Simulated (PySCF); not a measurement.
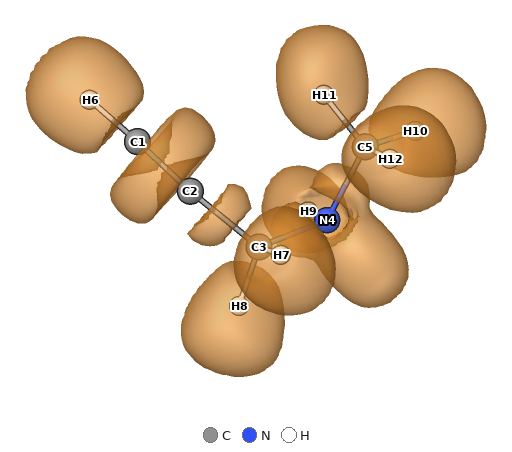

*C₄H₇N (n-methylpropargylamine). Isosurface of the ELF at 0.75 (orange), seen across its widest extent. Only the valence region is drawn (cores and ρ < 0.01 e/Å³ removed).*

Geometry: GFN2-xTB.

All numbers below come from PBE0/def2-SVPD, SCF density, gas phase in PySCF.

```xyz
12

C     2.1168    1.0417   -0.4918
C     1.3959    0.0889   -0.4131
C     0.4457   -0.9985   -0.2179
N    -0.6441   -0.6785    0.6928
C    -1.5202    0.3654    0.1994
H     2.7763    1.8515   -0.5938
H     0.0079   -1.2739   -1.1841
H     0.9757   -1.8693    0.1838
H    -0.2607   -0.4049    1.5936
H    -2.3011    0.5437    0.9368
H    -1.0045    1.3141   -0.0079
H    -1.9866    0.0191   -0.7238
```

**Describe the localisation domains.**

The ELF exceeds this value in two regions between bonded C–C atoms (shared pairs), six regions around hydrogen nuclei and one joined region spread over several atoms (H, N), in which their bonds and any lone pairs are merged.

Values along some short contacts:
C–C (1.20 Å): the ELF peaks at about 0.80 between the atoms; a short, multiple covalent bond. C–N (1.45 Å): the ELF peaks at about 0.95 between the atoms: localised, covalent bonding.

Time and hardware: the TDDFT PBE0/def2-SVPD run behind this (12 atoms in its input) needed 15 s on one thread of Arm Neoverse V2, with a peak memory of 0.66 GiB. The host was shared with other jobs.
